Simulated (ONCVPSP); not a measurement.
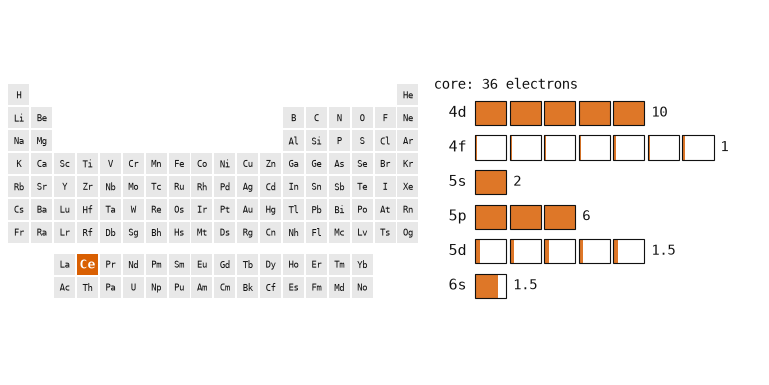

Figure 1. Left, the place of cerium in the periodic table; right, the valence shells of the reference configuration: a box for each of the 2l + 1 orbitals, shaded by the share of the shell that is filled, with the electron count at the right.

## Ce: pseudopotential generation (part 1 of 2)

- system: cerium (Ce, Z = 58), core [Kr], reference valence 4d10 4f1 5s2 5p6 5d1.5 6s1.5, valence charge 22.
- method: ONCV potential, PBE, scalar-relativistic, made with ONCVPSP 4.0.1

## The program's output (extracts)
```
ONCVPSP  (Optimized Norm-Conservinng Vanderbilt PSeudopotential)
scalar-relativistic version 4.0.1

#   n    l    f        energy (Ha)
    1    0    2.00    -1.4799103E+03
    2    0    2.00    -2.3692687E+02
    2    1    6.00    -2.1217989E+02
    3    0    2.00    -5.0993708E+01
    3    1    6.00    -4.3124425E+01
    3    2   10.00    -3.1949911E+01
    4    0    2.00    -1.0293223E+01
    4    1    6.00    -7.7246678E+00
    4    2   10.00    -4.0284101E+00
    4    3    1.00    -1.6674202E-01
    5    0    2.00    -1.4607748E+00
    5    1    6.00    -8.2500509E-01
    5    2    1.50    -9.3973524E-02
    6    0    1.50    -1.2705597E-01

Reference configufation results
  iterations    27
  all-electron total energy (Ha)   -8.86044184D+03

Begin loop to  construct optimized pseudo wave functions
and semi-local pseudopoentials for all angular momenta

Calculating optimized projector #   1

 for l=   0

    Fraction of norm inside rc  0.877797
    Optimizing pswf for qcut=   5.21 a_B^-1,  ecut=  13.56 Ha
    Residual kinetic energy error=  4.11D-05 Ha

    Energy error per electron        Cutoff
         Ha          eV             Ha
         0.01000     0.27211        8.37
         0.00100     0.02721       10.82
         0.00010     0.00272       12.93
         0.00001     0.00027       25.22

Calculating optimized projector #   2

 for l=   0

    Fraction of norm inside rc  0.043986
    Optimizing pswf for qcut=   5.21 a_B^-1,  ecut=  13.56 Ha
    Residual kinetic energy error=  2.02D-05 Ha

    Energy error per electron        Cutoff
         Ha          eV             Ha
         0.01000     0.27211        6.31
         0.00100     0.02721        9.68
         0.00010     0.00272       12.06
         0.00001     0.00027       15.11

   Wellstate for l =  1  n =  7
     eigenvalue =   1.5750
     asymptotic potential =   2.0750
     half-point radius =  4.1691

   Wellstate for l =  1  n =  9
     eigenvalue =   3.9750
     asymptotic potential =   4.4750
     half-point radius =  4.7387

Calculating optimized projector #   1

 for l=   1

    Fraction of norm inside rc  0.915682
    Optimizing pswf for qcut=   6.60 a_B^-1,  ecut=  21.75 Ha
    Residual kinetic energy error=  6.84D-09 Ha

    Energy error per electron        Cutoff
         Ha          eV             Ha
         0.01000     0.27211        3.98
         0.00100     0.02721        9.67
         0.00010     0.00272       12.87
         0.00001     0.00027       15.40

Calculating optimized projector #   2

 for l=   1

    Fraction of norm inside rc  0.262045
    Optimizing pswf for qcut=   6.60 a_B^-1,  ecut=  21.75 Ha
    Residual kinetic energy error=  2.51D-09 Ha

    Energy error per electron        Cutoff
         Ha          eV             Ha
         0.01000     0.27211        6.30
         0.00100     0.02721       12.73
         0.00010     0.00272       15.41
         0.00001     0.00027       17.14

Calculating optimized projector #   3

 for l=   1

    Fraction of norm inside rc  0.121870
    Optimizing pswf for qcut=   6.60 a_B^-1,  ecut=  21.75 Ha
    Residual kinetic energy error=  3.98D-07 Ha

    Energy error per electron        Cutoff
         Ha          eV             Ha
         0.01000     0.27211       10.76
         0.00100     0.02721       15.47
         0.00010     0.00272       18.11
         0.00001     0.00027       19.62

Calculating optimized projector #   1

 for l=   2

    Fraction of norm inside rc  0.865540
    Optimizing pswf for qcut=  12.49 a_B^-1,  ecut=  78.02 Ha
    Residual kinetic energy error=  7.14D-05 Ha

    Energy error per electron        Cutoff
         Ha          eV             Ha
         0.01000     0.27211       57.05
         0.00100     0.02721       67.65
         0.00010     0.00272       76.55
         0.00001     0.00027      240.59

Calculating optimized projector #   2

 for l=   2

    Fraction of norm inside rc  0.026683
    Optimizing pswf for qcut=  12.49 a_B^-1,  ecut=  78.02 Ha
    Residual kinetic energy error=  1.34D-05 Ha

    Energy error per electron        Cutoff
         Ha          eV             Ha
         0.01000     0.27211       44.95
         0.00100     0.02721       58.94
         0.00010     0.00272       69.97
         0.00001     0.00027       80.26

Calculating optimized projector #   1

 for l=   3

    Fraction of norm inside rc  0.569432
    Optimizing pswf for qcut=  13.29 a_B^-1,  ecut=  88.28 Ha
    Residual kinetic energy error=  8.87D-04 Ha

    Energy error per electron        Cutoff
         Ha          eV             Ha
         0.01000     0.27211       75.19
         0.00100     0.02721       88.01
         0.00010     0.00272      289.27
         0.00001     0.00027      379.83

Construct Vanderbilt / Kleinmman-Bylander projectors

B matrix Hermiticity error, ll=   0
   1   2    9.0550E-05

  Orthonormal projector coefficients  1.9434E+01  1.1892E+00

B matrix Hermiticity error, ll=   1
   1   2   -2.2058E-04
   1   3   -3.1096E-04
   2   3   -1.6891E-04

  Orthonormal projector coefficients  2.0796E+01  1.9556E+00  3.8980E-01

B matrix Hermiticity error, ll=   2
   1   2    6.6005E-04

  Orthonormal projector coefficients  7.4113E+00 -4.3990E+00

Model core correction analysis
  based on d2Exc/dn_idn_j

d2excae - all-electron derivatives

   -3.082184D-02   -2.044436D-02   -6.964676D-03   -4.308984D-03
   -1.089184D-03   -6.332584D-04
   -2.044464D-02   -1.833549D-02   -1.391497D-02   -1.061512D-02
   -3.495585D-03   -9.109963D-04
   -6.964738D-03   -1.388888D-02   -2.612282D-02   -2.246915D-02
   -7.872792D-03   -1.173929D-03
   -4.309558D-03   -1.059906D-02   -2.254027D-02   -2.199284D-02
   -9.879125D-03   -9.331711D-04
   -1.090859D-03   -3.623576D-03   -8.257423D-03   -1.046939D-02
   -7.305948D-03   -6.180521D-04
   -6.343170D-04   -1.058630D-03   -1.492319D-03   -1.536651D-03
   -1.240472D-03   -3.006432D-04

d2excps - pseudofunction derivatives with no core correction

   -4.795091D-02   -3.149240D-02   -9.854372D-03   -6.244901D-03
   -1.806199D-03   -9.262998D-04
   -3.149308D-02   -2.541239D-02   -1.622230D-02   -1.251337D-02
   -3.912326D-03   -1.110390D-03
   -9.854535D-03   -1.619622D-02   -2.577475D-02   -2.235065D-02
   -7.803820D-03   -1.140027D-03
   -6.245556D-03   -1.249736D-02   -2.242187D-02   -2.147373D-02
   -9.644411D-03   -9.769120D-04
   -1.807921D-03   -4.040381D-03   -8.188539D-03   -1.023481D-02
   -7.386294D-03   -6.110427D-04
   -9.273715D-04   -1.258092D-03   -1.458461D-03   -1.580495D-03
   -1.233539D-03   -2.992276D-04

rms 2nd derivative error    4.189418E-03

Polynomial model core charge

d2excps - pseudofunction derivatives with core correction

   -3.129015D-02   -2.185598D-02   -8.173452D-03   -5.274329D-03
   -1.179191D-03   -7.413332D-04
   -2.185623D-02   -1.922573D-02   -1.473411D-02   -1.162380D-02
   -3.610102D-03   -9.533835D-04
   -8.173567D-03   -1.470807D-02   -2.475814D-02   -2.172497D-02
   -7.785166D-03   -1.042013D-03
   -5.274933D-03   -1.160778D-02   -2.179612D-02   -2.109720D-02
   -9.645158D-03   -9.150151D-04
   -1.180864D-03   -3.738133D-03   -8.169809D-03   -1.023547D-02
   -7.359561D-03   -6.071668D-04
   -7.423936D-04   -1.101057D-03   -1.360390D-03   -1.518513D-03
   -1.229579D-03   -2.898312D-04

rms 2nd derivative error    6.905185E-04

Pseudoatom total energy -208.789675

Diagnostic tests using Vanderbilt-Kleinman-Bylander pseudopotentials
  1 or more projectors used as specified by nproj input data

   l    rcore       rmatch      e in        delta e   norm test  slope test

   0   2.1074342   2.1714205  -1.4607748  -0.0000012   1.0000985   1.0001005
   0   2.1074342   2.1714205  -0.1270560   0.0000017   1.0000333   1.0000297

   1   2.6611863   2.7419856  -0.8250051  -0.0000001   1.0000755   1.0000769
   1   2.6611863   2.7419856   1.5749949   0.0000152   1.0001417   1.0001417
   1   2.6611863   2.7419856   3.9749949   0.0000361   1.0002749   1.0002749

   2   1.0529028   1.0848712  -4.0284101  -0.0000528   1.0004288   1.0004739
   2   1.0529028   1.0848712  -0.0939735   0.0000367   1.0002751   1.0002669

   3   1.0529028   1.0848712  -0.1667420   0.0000622   1.0000215   0.9998999

 Testing for bound ghosts
   n   l    E NL Schr. Eq   E Basis Diag.   E Cutoff

       0                      -22.082737     42.69  WARNING - GHOST(-)
   1   0       -1.460776       -1.458042     42.69
   2   0       -0.127054       -0.073501     42.69

       1                       -4.209805     56.03  WARNING - GHOST(-)
   2   1       -0.825005       -0.823757     56.03

   3   2       -4.028463       -4.028431    400.99
   4   2       -0.093937        0.249665    400.99

 Testing for highly-localized positive-energy ghosts
       l    <radius>/rc     E Basis Diag.   E Cutoff

       0        0.601166        3.326317     42.69  WARNING - GHOST(+)

Test configuration 0

   n   l     f        eae           eps        diff
   1   0  2.0000-1479.91033138
   2   0  2.0000 -236.92687057
   2   1  6.0000 -212.17988691
   3   0  2.0000  -50.99370830
   3   1  6.0000  -43.12442518
   3   2 10.0000  -31.94991060
   4   0  2.0000  -10.29322277
   4   1  6.0000   -7.72466776
   4   2 10.0000   -4.02841011   -4.02846288   -5.28D-05
   4   3  1.0000   -0.16674202   -0.16667983    6.22D-05
   5   0  2.0000   -1.46077477   -1.46077593   -1.16D-06
   5   1  6.0000   -0.82500509   -0.82500521   -1.13D-07
   5   2  1.5000   -0.09397352   -0.09393684    3.67D-05
   6   0  1.5000   -0.12705597   -0.12705428    1.69D-06

    Total energies and differences
      AE_ref= -8.86044184D+03  AE_tst= -8.86044184D+03  dif=  0.00D+00
      PS_ref= -2.08789675D+02  PS_tst= -2.08789675D+02  dif= -2.36D-12
      PSP excitation error=  2.36D-12

Test configuration 1

   n   l     f        eae           eps        diff
   1   0  2.0000-1479.94110866
   2   0  2.0000 -236.95921040
   2   1  6.0000 -212.21215917
   3   0  2.0000  -51.02550606
   3   1  6.0000  -43.15622483
   3   2 10.0000  -31.98186178
   4   0  2.0000  -10.32482030
   4   1  6.0000   -7.75631720
   4   2 10.0000   -4.06023881   -4.06059561   -3.57D-04
   4   3  1.0000   -0.19776557   -0.19773871    2.69D-05
   5   0  2.0000   -1.49165757   -1.49140580    2.52D-04
   5   1  6.0000   -0.85351103   -0.85340605    1.05D-04
   5   2  1.0000   -0.11241853   -0.11241332    5.21D-06
   6   0  2.0000   -0.13761889   -0.13760059    1.83D-05

    Total energies and differences
      AE_ref= -8.86044184D+03  AE_tst= -8.86045642D+03  dif= -1.46D-02
      PS_ref= -2.08789675D+02  PS_tst= -2.08804297D+02  dif= -1.46D-02
      PSP excitation error=  4.20D-05

Test configuration 2

   n   l     f        eae           eps        diff
   1   0  2.0000-1480.16007880
   2   0  2.0000 -237.17727305
   2   1  6.0000 -212.43027002
   3   0  2.0000  -51.24341272
   3   1  6.0000  -43.37413539
   3   2 10.0000  -32.19975493
   4   0  2.0000  -10.54259113
   4   1  6.0000   -7.97405561
   4   2 10.0000   -4.27786647   -4.27810993   -2.43D-04
   4   3  1.0000   -0.41470364   -0.41467470    2.89D-05
   5   0  2.0000   -1.70862914   -1.70846795    1.61D-04
   5   1  6.0000   -1.06993806   -1.06984775    9.03D-05
   5   2  1.0000   -0.31469321   -0.31464841    4.48D-05
   6   0  1.0000   -0.31201117   -0.31199202    1.92D-05

    Total energies and differences
      AE_ref= -8.86044184D+03  AE_tst= -8.86023334D+03  dif=  2.09D-01
      PS_ref= -2.08789675D+02  PS_tst= -2.08581188D+02  dif=  2.08D-01
      PSP excitation error=  1.75D-05

Test configuration 3

   n   l     f        eae           eps        diff
   1   0  2.0000-1480.41747061
   2   0  2.0000 -237.43339831
   2   1  6.0000 -212.68646148
   3   0  2.0000  -51.49912321
   3   1  6.0000  -43.62985240
   3   2 10.0000  -32.45548012
   4   0  2.0000  -10.79787533
   4   1  6.0000   -8.22927087
   4   2 10.0000   -4.53288251   -4.53305571   -1.73D-04
   4   3  1.0000   -0.66805954   -0.66807586   -1.63D-05
   5   0  2.0000   -1.96141576   -1.96137531    4.04D-05
   5   1  6.0000   -1.32058656   -1.32050738    7.92D-05
   5   2  1.0000   -0.54588356   -0.54578357    1.00D-04

    Total energies and differences
      AE_ref= -8.86044184D+03  AE_tst= -8.85982612D+03  dif=  6.16D-01
      PS_ref= -2.08789675D+02  PS_tst= -2.08173911D+02  dif=  6.16D-01
      PSP excitation error= -4.21D-05

Test configuration 4

   n   l     f        eae           eps        diff
   1   0  2.0000-1480.43234002
   2   0  2.0000 -237.47695807
   2   1  6.0000 -212.72520235
   3   0  2.0000  -51.59104607
   3   1  6.0000  -43.72069508
   3   2 10.0000  -32.54181751
   4   0  2.0000  -10.85596085
   4   1  6.0000   -8.27774614
   4   2 10.0000   -4.56390788   -4.56390197    5.90D-06
   5   0  2.0000   -1.83541777   -1.83438889    1.03D-03
   5   1  6.0000   -1.17010640   -1.16921772    8.89D-04
   5   2  2.0000   -0.36146442   -0.36135339    1.11D-04
   6   0  1.0000   -0.32879093   -0.32885736   -6.64D-05

    Total energies and differences
      AE_ref= -8.86044184D+03  AE_tst= -8.86004390D+03  dif=  3.98D-01
      PS_ref= -2.08789675D+02  PS_tst= -2.08395512D+02  dif=  3.94D-01
      PSP excitation error=  3.78D-03
```

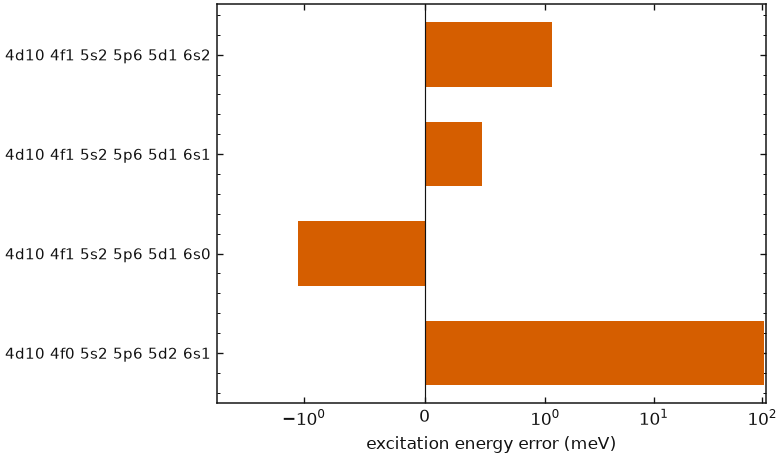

Figure 2. Errors, all-electron minus pseudo, of the energies of valence configurations relative to the unpolarised reference 4d10 4f1 5s2 5p6 5d1.5 6s1.5.

- Worst configuration: 4d10 4f0 5s2 5p6 5d2 6s1 (charge +1): the error is +103 meV on an all-electron energy of +10.83 eV relative to the reference, or 0.95 %.
- Errors in meV: 4d10 4f1 5s2 5p6 5d1 6s2: +1.1; 4d10 4f1 5s2 5p6 5d1 6s1: +0.5; 4d10 4f1 5s2 5p6 5d1 6s0: -1.1; 4d10 4f0 5s2 5p6 5d2 6s1: +103. The potential isn't sound: its ghost test gives GHOST(-) flagged for s at -600.9 eV, p at -114.6 eV; GHOST(+) flagged for s at 90.5 eV.

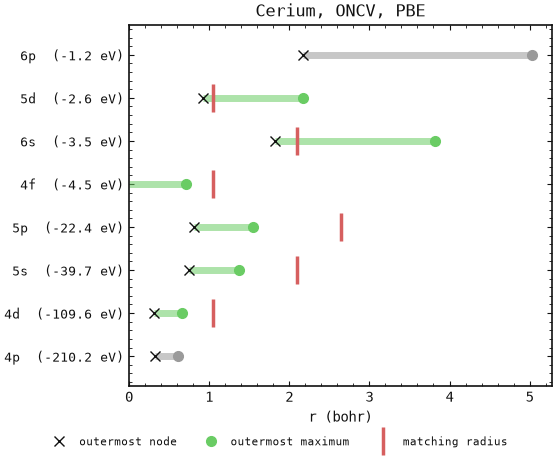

Figure 3. Outer shells of the all-electron reference atom: each bar runs from the outermost node (or the nucleus) to the outermost maximum of u(r); the tick is the radius chosen for the pseudo-wave. Shells without a tick have no pseudo-wave of their own. Levels, nodes and maxima are from ld1.x, scalar-relativistic.

- Radii against the shells: 4d: 1.05 bohr, outside the maximum; 5s: 2.10 bohr, outside the maximum; 5p: 2.65 bohr, outside the maximum; 4f: 1.05 bohr, outside the maximum; 6s: 2.10 bohr, between node and maximum; 5d: 1.05 bohr, between node and maximum.

(Continued in part 2.) Outcome of the run: generated, with a ghost state.

The ONCVPSP run behind this took 4.5 s of wall time on one thread (processor not recorded).
